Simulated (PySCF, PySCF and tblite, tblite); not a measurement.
# C₄H₁₀O: conformers and averaged spectra

Aim: find the conformers of C₄H₁₀O (`COC(C)C`), weigh them, and average their properties.

Programs: PySCF 2.14.0 with density-fitted response routines of our own, and tblite 0.8.0. All values are computed, except where a source is named. Atoms count from 0 throughout.

## Step 1: The starting structure

15 atoms, charge 0, multiplicity 1; geometry from: MMFF94s geometry.

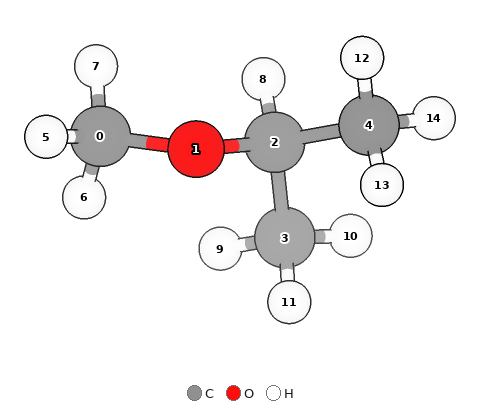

The starting geometry (carbon grey, oxygen red, hydrogen white), atoms numbered.

## Step 2: GFN2-xTB relaxation, conformer 1

What the job is given:

```
{"job": {"xc": "GFN2-xTB", "basis": "xTB", "kind": "relax"}, "charge": 0, "multiplicity": 1}
C      1.965900    -0.106700     0.574900
O      0.622200    -0.589100     0.666000
C     -0.210800    -0.174300    -0.393000
C     -0.663400     1.284000    -0.212700
C     -1.432500    -1.098500    -0.391700
H      2.538800    -0.544800     1.384300
H      1.985400     0.986300     0.683100
H      2.414000    -0.394700    -0.372200
H      0.310600    -0.285400    -1.351300
H      0.183000     1.960900    -0.272800
H     -1.398600     1.568600    -0.963800
H     -1.107000     1.419500     0.789800
H     -1.119400    -2.136600    -0.513100
H     -1.965400    -1.044300     0.551200
H     -2.127100    -0.836900    -1.206300
```

The run is started by

```sh
$ OMP_NUM_THREADS=1 python ens_run.py task.json out
```

This one command runs the whole study; its stages follow in the order run.

Output:

```text
step      E/eV     max force
  0    -482.19408    0.910
  1    -482.22182    0.210
  2    -482.22593    0.197
  3    -482.23001    0.160
  4    -482.23281    0.139
  5    -482.23397    0.072
  6    -482.23446    0.059
  7    -482.23484    0.052
  8    -482.23517    0.059
  9    -482.23541    0.044
 10    -482.23558    0.041
 11    -482.23572    0.031
 12    -482.23572    0.031
 13    -482.23579    0.023
 14    -482.23593    0.022
 15    -482.23601    0.024
 16    -482.23613    0.026
 17    -482.23622    0.028
 18    -482.23634    0.031
 19    -482.23647    0.032
 20    -482.23659    0.031
 21    -482.23668    0.029
 22    -482.23675    0.026
 23    -482.23684    0.030
 24    -482.23693    0.027
 25    -482.23699    0.016
 26    -482.23701    0.010
 27    -482.23702    0.009
 28    -482.23704    0.011
 29    -482.23706    0.013
 30    -482.23709    0.016
 31    -482.23713    0.017
 32    -482.23717    0.020
 33    -482.23722    0.019
 34    -482.23726    0.018
 35    -482.23730    0.016
 36    -482.23734    0.017
 37    -482.23738    0.021
 38    -482.23742    0.018
 39    -482.23746    0.016
 40    -482.23749    0.015
 41    -482.23753    0.014
 42    -482.23756    0.014
 43    -482.23758    0.011
 44    -482.23760    0.012
 45    -482.23762    0.011
 46    -482.23763    0.011
 47    -482.23765    0.011
 48    -482.23766    0.010
 49    -482.23767    0.007
 50    -482.23767    0.006
 51    -482.23768    0.011
 52    -482.23770    0.017
 53    -482.23773    0.020
 54    -482.23778    0.028
 55    -482.23784    0.028
 56    -482.23789    0.017
 57    -482.23793    0.015
 58    -482.23794    0.011
 59    -482.23795    0.007
 60    -482.23796    0.005
 61    -482.23796    0.007
 62    -482.23797    0.006
 63    -482.23797    0.005
 64    -482.23797    0.004
```

Gain 0.044 eV; displacement 0.06 Å root mean square.

**GFN2-xTB relaxation, conformer 2**

What the job is given:

```
{"job": {"xc": "GFN2-xTB", "basis": "xTB", "kind": "relax"}, "charge": 0, "multiplicity": 1}
C      1.772400    -0.308900     0.447700
O      0.586100    -0.054700     1.199700
C     -0.608900     0.129100     0.473000
C     -1.024900    -1.104700    -0.321600
C     -0.568200     1.372700    -0.407700
H      1.993600     0.537100    -0.207600
H      1.674800    -1.224100    -0.136200
H      2.602800    -0.425800     1.151000
H     -1.384700     0.302500     1.230500
H     -0.993800    -1.999600     0.333400
H     -2.041200    -1.009400    -0.713600
H     -0.355000    -1.299900    -1.155000
H     -1.563000     1.606800    -0.809200
H     -0.206400     2.237800     0.152400
H      0.111900     1.249200    -1.258800
```

Output:

```text
step      E/eV     max force
  0    -482.17123    0.868
  1    -482.19884    0.297
  2    -482.20523    0.243
  3    -482.21098    0.199
  4    -482.21571    0.166
  5    -482.21759    0.107
  6    -482.21847    0.078
  7    -482.21916    0.073
  8    -482.21966    0.051
  9    -482.21990    0.033
 10    -482.21990    0.033
 11    -482.22001    0.030
 12    -482.22043    0.040
 13    -482.22058    0.042
 14    -482.22096    0.051
 15    -482.22130    0.059
 16    -482.22172    0.056
 17    -482.22199    0.044
 18    -482.22217    0.042
 19    -482.22230    0.035
 20    -482.22243    0.030
 21    -482.22252    0.027
 22    -482.22257    0.014
 23    -482.22260    0.013
 24    -482.22262    0.013
 25    -482.22265    0.019
 26    -482.22268    0.018
 27    -482.22272    0.018
 28    -482.22275    0.018
 29    -482.22279    0.018
 30    -482.22284    0.025
 31    -482.22290    0.023
 32    -482.22295    0.019
 33    -482.22298    0.017
 34    -482.22301    0.014
 35    -482.22304    0.013
 36    -482.22307    0.017
 37    -482.22310    0.015
 38    -482.22313    0.015
 39    -482.22316    0.013
 40    -482.22318    0.009
 41    -482.22318    0.006
 42    -482.22319    0.004
```

Relaxing gained 0.052 eV and moved the atoms by 0.04 Å on average (rms).

## Step 3: Shieldings, conformer 1: B3LYP/pcSseg-1 in chloroform

What the job is given:

```
{"job": {"xc": "B3LYP", "basis": "pcSseg-1", "solvent": "chloroform", "kind": "nmr", "pop": true}, "charge": 0, "multiplicity": 1}
C      1.947553    -0.103113     0.577733
O      0.640808    -0.606659     0.641548
C     -0.224212    -0.171855    -0.395158
C     -0.658920     1.285620    -0.220217
C     -1.432587    -1.103011    -0.372144
H      2.516576    -0.632565     1.340204
H      1.990112     0.972283     0.785499
H      2.398064    -0.289294    -0.406153
H      0.299791    -0.275336    -1.362228
H      0.191114     1.960424    -0.285923
H     -1.368965     1.552393    -0.998077
H     -1.132080     1.412341     0.750533
H     -1.106538    -2.134161    -0.475260
H     -1.952882    -0.999792     0.575986
H     -2.112247    -0.859286    -1.183744
```

Output:

```text
coarse grid: 11632 points
cycle   1  E = -233.5053384964  dE =  3.290e-01  |g| = 6.507e-01  |ddm| = 3.109e+00
cycle   2  E = -233.4224214458  dE =  8.292e-02  |g| = 9.372e-01  |ddm| = 1.362e+00
cycle   3  E = -233.5889765881  dE = -1.666e-01  |g| = 1.079e-01  |ddm| = 9.110e-01
cycle   4  E = -233.5910176488  dE = -2.041e-03  |g| = 3.255e-02  |ddm| = 8.476e-02
cycle   5  E = -233.5912552693  dE = -2.376e-04  |g| = 4.070e-03  |ddm| = 2.504e-02
cycle   6  E = -233.5912583411  dE = -3.072e-06  |g| = 1.259e-03  |ddm| = 3.559e-03
final grid: 109760 points
cycle   7  E = -233.6431656707  dE = -3.591e-05  |g| = 7.659e-03  |ddm| = 2.149e-02
cycle   8  E = -233.6431564435  dE =  9.227e-06  |g| = 1.023e-02  |ddm| = 1.201e-02
cycle   9  E = -233.6431788950  dE = -2.245e-05  |g| = 1.125e-03  |ddm| = 6.902e-03
cycle  10  E = -233.6431791272  dE = -2.322e-07  |g| = 1.353e-04  |ddm| = 9.743e-04
cycle  11  E = -233.6431791305  dE = -3.322e-09  |g| = 4.784e-05  |ddm| = 1.418e-04
cycle  12  E = -233.6431791310  dE = -4.717e-10  |g| = 1.486e-05  |ddm| = 4.065e-05
converged SCF energy = -233.6431791310

GIAO shielding tensors (ppm)
atom      isotropic    diamagn.    paramagn.     s11        s22        s33       span
  0 C      122.324     243.546    -121.222     86.126    101.994    178.853     92.726
  1 O      282.529     399.467    -116.939    244.382    273.034    330.171     85.789
  2 C      102.023     243.713    -141.690     77.022     79.451    149.597     72.575
  3 C      161.248     248.915     -87.667    139.440    160.385    183.920     44.480
  4 C      155.291     246.928     -91.637    134.918    148.306    182.650     47.732
  5 H       27.899      28.870      -0.971     23.953     25.540     34.204     10.251
  6 H       28.007      30.300      -2.292     23.826     26.273     33.924     10.098
  7 H       28.596      29.767      -1.171     24.878     26.229     34.682      9.804
  8 H       28.336      32.369      -4.033     26.537     27.235     31.234      4.697
  9 H       29.932      31.448      -1.516     25.347     29.156     35.291      9.944
 10 H       30.925      30.726       0.199     27.072     28.910     36.794      9.722
 11 H       31.142      31.391      -0.249     28.349     28.966     36.111      7.761
 12 H       30.455      30.140       0.315     26.659     28.299     36.406      9.747
 13 H       30.694      30.723      -0.029     27.954     29.078     35.049      7.095
 14 H       30.781      29.820       0.961     26.847     28.752     36.744      9.897
```

It took 16 s on 1 thread of Arm Neoverse V1, shared host; peak memory 0.72 GiB.

In short: HOMO -7.00 eV, LUMO 1.33 eV; dipole 1.57 D.

The fields below are evaluated on a grid from the run's orbitals.

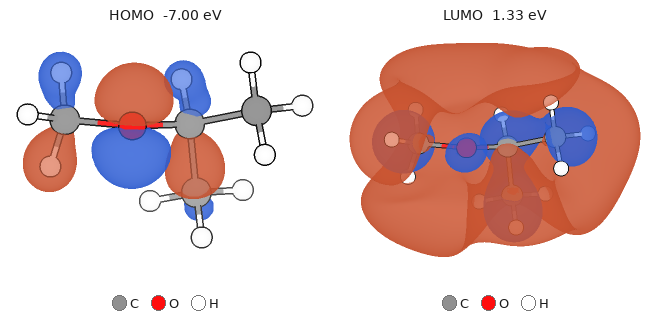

B3LYP/pcSseg-1 orbitals near the gap, drawn at the value that encloses 70 % of each; the two colours are the two signs.

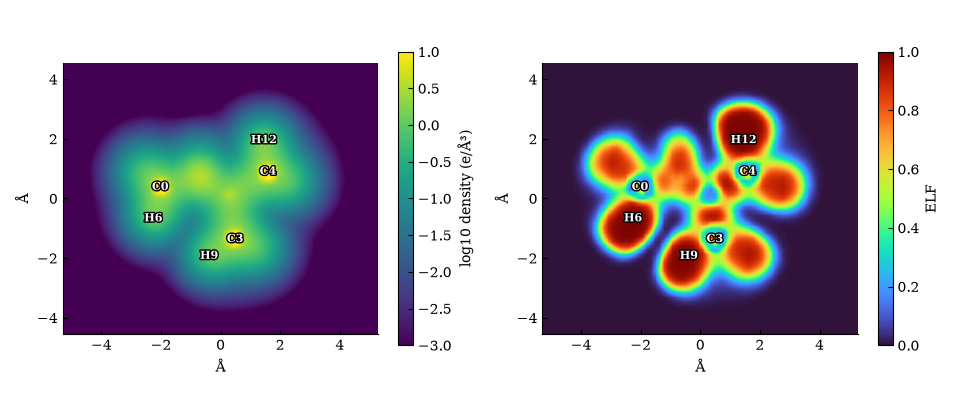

Density (left) and ELF (right) in a plane through or near 6 of the atoms.

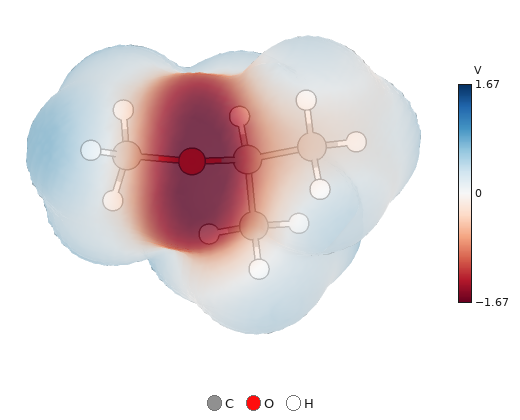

Electrostatic potential on the surface of density 0.002 e/bohr³; red is low, blue high. It runs from -1.67 V near O1 to 0.68 V near H9.

## Step 4: Single-point energy, conformer 1: CAM-B3LYP/def2-TZVP in chloroform

Changed since step 3:

```diff
@@ -1,2 +1,2 @@
-{"job": {"xc": "B3LYP", "basis": "pcSseg-1", "solvent": "chloroform", "kind": "nmr", "pop": true}, "charge": 0, "multiplicity": 1}
+{"job": {"xc": "CAM-B3LYP", "basis": "def2-TZVP", "solvent": "chloroform", "kind": "sp"}, "charge": 0, "multiplicity": 1}
 C      1.947553    -0.103113     0.577733
```

Output:

```text
coarse grid: 11632 points
cycle   1  E = -233.5669414660  dE =  4.615e-01  |g| = 6.095e-01  |ddm| = 2.526e+00
cycle   2  E = -233.5413945089  dE =  2.555e-02  |g| = 7.522e-01  |ddm| = 9.839e-01
cycle   3  E = -233.6357608593  dE = -9.437e-02  |g| = 6.686e-02  |ddm| = 5.975e-01
cycle   4  E = -233.6364624759  dE = -7.016e-04  |g| = 2.746e-02  |ddm| = 5.014e-02
cycle   5  E = -233.6366282014  dE = -1.657e-04  |g| = 3.532e-03  |ddm| = 1.957e-02
cycle   6  E = -233.6366309370  dE = -2.736e-06  |g| = 4.802e-04  |ddm| = 3.485e-03
final grid: 109760 points
cycle   7  E = -233.6324386038  dE = -5.170e-05  |g| = 4.701e-03  |ddm| = 4.003e-02
cycle   8  E = -233.6324395317  dE = -9.279e-07  |g| = 4.377e-03  |ddm| = 6.615e-03
cycle   9  E = -233.6324434335  dE = -3.902e-06  |g| = 6.367e-04  |ddm| = 2.420e-03
cycle  10  E = -233.6324434877  dE = -5.423e-08  |g| = 2.709e-04  |ddm| = 5.799e-04
cycle  11  E = -233.6324435013  dE = -1.354e-08  |g| = 2.350e-05  |ddm| = 2.887e-04
cycle  12  E = -233.6324435014  dE = -1.398e-10  |g| = 9.486e-06  |ddm| = 3.615e-05
converged SCF energy = -233.6324435014
```

It took 12 s on 1 thread of Arm Neoverse V1, shared host; peak memory 0.83 GiB.

Key values: HOMO -8.74 eV, LUMO 2.19 eV; dipole 1.57 D.

## Step 5: Shieldings, conformer 2: B3LYP/pcSseg-1 in chloroform

What the job is given:

```
{"job": {"xc": "B3LYP", "basis": "pcSseg-1", "solvent": "chloroform", "kind": "nmr", "pop": false}, "charge": 0, "multiplicity": 1}
C      1.763255    -0.304288     0.464331
O      0.591269    -0.059683     1.202681
C     -0.606774     0.130559     0.465913
C     -1.022243    -1.108443    -0.332251
C     -0.567606     1.370538    -0.431763
H      2.015381     0.530003    -0.198406
H      1.694893    -1.224092    -0.125680
H      2.555188    -0.418338     1.202978
H     -1.342784     0.297604     1.262149
H     -0.960709    -1.993569     0.296419
H     -2.046886    -0.992837    -0.674568
H     -0.384214    -1.247396    -1.202212
H     -1.571980     1.600785    -0.776351
H     -0.185114     2.221502     0.126821
H      0.063911     1.205642    -1.301973
```

Output:

```text
coarse grid: 11632 points
cycle   1  E = -233.5031902426  dE =  3.224e-01  |g| = 6.476e-01  |ddm| = 3.109e+00
cycle   2  E = -233.4294733912  dE =  7.372e-02  |g| = 9.127e-01  |ddm| = 1.337e+00
cycle   3  E = -233.5856276428  dE = -1.562e-01  |g| = 1.071e-01  |ddm| = 8.867e-01
cycle   4  E = -233.5876221509  dE = -1.995e-03  |g| = 3.319e-02  |ddm| = 8.419e-02
cycle   5  E = -233.5878659631  dE = -2.438e-04  |g| = 4.994e-03  |ddm| = 2.653e-02
cycle   6  E = -233.5878709041  dE = -4.941e-06  |g| = 8.287e-04  |ddm| = 4.537e-03
final grid: 109760 points
cycle   7  E = -233.6399708380  dE = -3.412e-05  |g| = 7.849e-03  |ddm| = 1.930e-02
cycle   8  E = -233.6399601713  dE =  1.067e-05  |g| = 1.073e-02  |ddm| = 1.220e-02
cycle   9  E = -233.6399845110  dE = -2.434e-05  |g| = 1.171e-03  |ddm| = 7.131e-03
cycle  10  E = -233.6399847614  dE = -2.505e-07  |g| = 1.504e-04  |ddm| = 1.039e-03
cycle  11  E = -233.6399847658  dE = -4.371e-09  |g| = 3.456e-05  |ddm| = 1.468e-04
cycle  12  E = -233.6399847660  dE = -2.109e-10  |g| = 1.572e-05  |ddm| = 3.364e-05
converged SCF energy = -233.6399847660

GIAO shielding tensors (ppm)
atom      isotropic    diamagn.    paramagn.     s11        s22        s33       span
  0 C      132.040     244.755    -112.715    105.359    112.051    178.710     73.351
  1 O      291.694     397.743    -106.049    226.132    291.248    357.701    131.569
  2 C      106.751     242.494    -135.744     74.692     94.637    150.923     76.231
  3 C      160.460     248.928     -88.468    138.210    157.737    185.433     47.224
  4 C      160.428     248.936     -88.508    138.153    157.713    185.418     47.265
  5 H       28.399      30.705      -2.307     24.181     27.059     33.956      9.775
  6 H       28.399      30.704      -2.305     24.180     27.056     33.960      9.780
  7 H       28.286      29.007      -0.721     24.296     26.137     34.424     10.128
  8 H       27.629      30.968      -3.339     24.265     26.724     31.899      7.634
  9 H       30.607      30.500       0.107     26.912     27.959     36.948     10.036
 10 H       30.760      30.290       0.470     26.975     28.905     36.401      9.426
 11 H       30.264      31.787      -1.523     27.223     29.529     34.041      6.818
 12 H       30.756      30.287       0.469     26.976     28.896     36.397      9.421
 13 H       30.606      30.502       0.104     26.912     27.965     36.942     10.030
 14 H       30.263      31.785      -1.522     27.227     29.523     34.041      6.814
```

Wall time 10 s (1 thread of Arm Neoverse V1, shared host); peak memory 0.76 GiB.

Key values: HOMO -6.95 eV, LUMO 1.28 eV; dipole 1.62 D.

## Step 6: Single-point energy, conformer 2: CAM-B3LYP/def2-TZVP in chloroform

Changed since step 5:

```diff
@@ -1,2 +1,2 @@
-{"job": {"xc": "B3LYP", "basis": "pcSseg-1", "solvent": "chloroform", "kind": "nmr", "pop": false}, "charge": 0, "multiplicity": 1}
+{"job": {"xc": "CAM-B3LYP", "basis": "def2-TZVP", "solvent": "chloroform", "kind": "sp"}, "charge": 0, "multiplicity": 1}
 C      1.763255    -0.304288     0.464331
```

Output:

```text
coarse grid: 11632 points
cycle   1  E = -233.5639743461  dE =  4.546e-01  |g| = 6.073e-01  |ddm| = 2.550e+00
cycle   2  E = -233.5413121296  dE =  2.266e-02  |g| = 7.408e-01  |ddm| = 1.071e+00
cycle   3  E = -233.6319353850  dE = -9.062e-02  |g| = 6.823e-02  |ddm| = 6.688e-01
cycle   4  E = -233.6326791612  dE = -7.438e-04  |g| = 2.691e-02  |ddm| = 4.998e-02
cycle   5  E = -233.6328387163  dE = -1.596e-04  |g| = 4.117e-03  |ddm| = 1.994e-02
cycle   6  E = -233.6328423912  dE = -3.675e-06  |g| = 4.078e-04  |ddm| = 4.272e-03
final grid: 109760 points
cycle   7  E = -233.6291168214  dE = -5.219e-05  |g| = 5.029e-03  |ddm| = 4.750e-02
cycle   8  E = -233.6291172553  dE = -4.338e-07  |g| = 5.004e-03  |ddm| = 6.985e-03
cycle   9  E = -233.6291221756  dE = -4.920e-06  |g| = 7.044e-04  |ddm| = 2.761e-03
cycle  10  E = -233.6291222459  dE = -7.032e-08  |g| = 2.574e-04  |ddm| = 6.697e-04
cycle  11  E = -233.6291222585  dE = -1.254e-08  |g| = 2.563e-05  |ddm| = 3.177e-04
cycle  12  E = -233.6291222586  dE = -1.641e-10  |g| = 6.219e-06  |ddm| = 3.436e-05
converged SCF energy = -233.6291222586
```

It took 12 s on 1 thread of Arm Neoverse V1, shared host; peak memory 0.84 GiB.

This run: HOMO -8.70 eV, LUMO 2.12 eV; dipole 1.62 D.

## Step 7: Couplings, conformer 1: B3LYP/6-31G*+pcJ-1

What the job is given:

```
{"job": {"xc": "B3LYP", "basis": {"default": "6-31G*", "H": "pcJ-1"}, "nuclei": ["H", "F", "P", "Si", "B"], "kind": "j"}, "charge": 0, "multiplicity": 1}
C      1.947553    -0.103113     0.577733
O      0.640808    -0.606659     0.641548
C     -0.224212    -0.171855    -0.395158
C     -0.658920     1.285620    -0.220217
C     -1.432587    -1.103011    -0.372144
H      2.516576    -0.632565     1.340204
H      1.990112     0.972283     0.785499
H      2.398064    -0.289294    -0.406153
H      0.299791    -0.275336    -1.362228
H      0.191114     1.960424    -0.285923
H     -1.368965     1.552393    -0.998077
H     -1.132080     1.412341     0.750533
H     -1.106538    -2.134161    -0.475260
H     -1.952882    -0.999792     0.575986
H     -2.112247    -0.859286    -1.183744
```

Output:

```text
coarse grid: 11632 points
cycle   1  E = -233.6209319261  dE =  3.343e-01  |g| = 6.516e-01  |ddm| = 2.937e+00
cycle   2  E = -233.5191086523  dE =  1.018e-01  |g| = 9.710e-01  |ddm| = 1.538e+00
cycle   3  E = -233.7117217560  dE = -1.926e-01  |g| = 1.115e-01  |ddm| = 1.031e+00
cycle   4  E = -233.7140937638  dE = -2.372e-03  |g| = 3.430e-02  |ddm| = 1.027e-01
cycle   5  E = -233.7143703362  dE = -2.766e-04  |g| = 4.622e-03  |ddm| = 2.978e-02
cycle   6  E = -233.7143747376  dE = -4.401e-06  |g| = 1.598e-03  |ddm| = 5.199e-03
final grid: 109760 points
cycle   7  E = -233.6742900133  dE = -3.928e-05  |g| = 7.596e-03  |ddm| = 2.321e-02
cycle   8  E = -233.6742823177  dE =  7.696e-06  |g| = 9.507e-03  |ddm| = 1.413e-02
cycle   9  E = -233.6743046817  dE = -2.236e-05  |g| = 8.787e-04  |ddm| = 7.889e-03
cycle  10  E = -233.6743048252  dE = -1.435e-07  |g| = 2.301e-04  |ddm| = 9.194e-04
cycle  11  E = -233.6743048348  dE = -9.602e-09  |g| = 6.083e-05  |ddm| = 2.285e-04
cycle  12  E = -233.6743048356  dE = -7.703e-10  |g| = 1.716e-05  |ddm| = 5.672e-05
converged SCF energy = -233.6743048356

Indirect spin-spin couplings (Hz)
  i      j    bonds     total        FC       PSO       DSO        SD
  5 H    6 H    2    -11.807   -11.217     1.961    -2.550         -
  5 H    7 H    2    -12.487   -11.863     1.961    -2.585         -
  5 H    8 H    4     -0.909    -0.333     1.171    -1.746         -
  5 H    9 H    5     -0.440    -0.082     0.743    -1.101         -
  5 H   10 H    5     -0.609    -0.097     1.140    -1.652         -
  5 H   11 H    5     -0.264     0.084     0.732    -1.080         -
  5 H   12 H    5     -0.215     0.044     0.529    -0.788         -
  5 H   13 H    5     -0.342    -0.029     0.712    -1.026         -
  5 H   14 H    5     -0.313     0.130     1.027    -1.469         -
  6 H    7 H    2     -8.434    -7.908     1.846    -2.372         -
  6 H    8 H    4      0.206     0.393     0.402    -0.589         -
  6 H    9 H    5      0.396    -0.333    -1.781     2.509         -
  6 H   10 H    5     -0.509    -0.212     0.706    -1.003         -
  6 H   12 H    5     -0.414     0.033     1.002    -1.449         -
  6 H   13 H    5     -0.336    -0.009     0.707    -1.034         -
  6 H   14 H    5     -0.532    -0.147     0.901    -1.286         -
  7 H    8 H    4      0.594    -0.049    -1.364     2.006         -
  7 H   10 H    5     -0.376    -0.073     0.705    -1.009         -
  7 H   11 H    5     -0.453    -0.025     0.983    -1.411         -
  7 H   13 H    5     -0.350     0.089     0.992    -1.431         -
  7 H   14 H    5     -0.492    -0.192     0.696    -0.996         -
  8 H    9 H    3      4.390     4.404     0.147    -0.161         -
  8 H   10 H    3      1.551     1.590     0.280    -0.319         -
  8 H   11 H    3     11.390    12.308     1.849    -2.766         -
  8 H   12 H    3      3.916     3.972     0.242    -0.298         -
  8 H   13 H    3     11.973    12.914     1.858    -2.799         -
  8 H   14 H    3      2.534     2.565     0.228    -0.259         -
  9 H   10 H    2    -14.312   -13.870     2.101    -2.542         -
  9 H   11 H    2    -12.869   -12.433     2.030    -2.466         -
  9 H   12 H    4      2.968     3.527     1.323    -1.881         -
  9 H   13 H    4     -0.701    -0.195     1.118    -1.623         -
  9 H   14 H    4     -0.192     0.282     1.053    -1.527         -
 10 H   11 H    2    -14.117   -13.631     2.087    -2.574         -
 10 H   12 H    4      0.174     0.666     1.109    -1.600         -
 10 H   13 H    4     -0.389    -0.231     0.341    -0.499         -
 10 H   14 H    4      0.967     0.582    -0.907     1.292         -
 11 H   12 H    4     -0.750    -0.257     1.122    -1.615         -
 11 H   13 H    4      0.159    -0.255    -0.929     1.342         -
 11 H   14 H    4     -0.386    -0.181     0.466    -0.671         -
 12 H   13 H    2    -13.643   -13.192     2.059    -2.510         -
 12 H   14 H    2    -13.568   -13.051     2.170    -2.687         -
 13 H   14 H    2    -13.568   -13.064     2.129    -2.632         -
```

It took 14 s on 1 thread of Arm Neoverse V1, shared host; peak memory 0.77 GiB.

Key values: HOMO -6.80 eV, LUMO 1.36 eV; dipole 1.14 D.

(Part 1 of 2 ends here.)
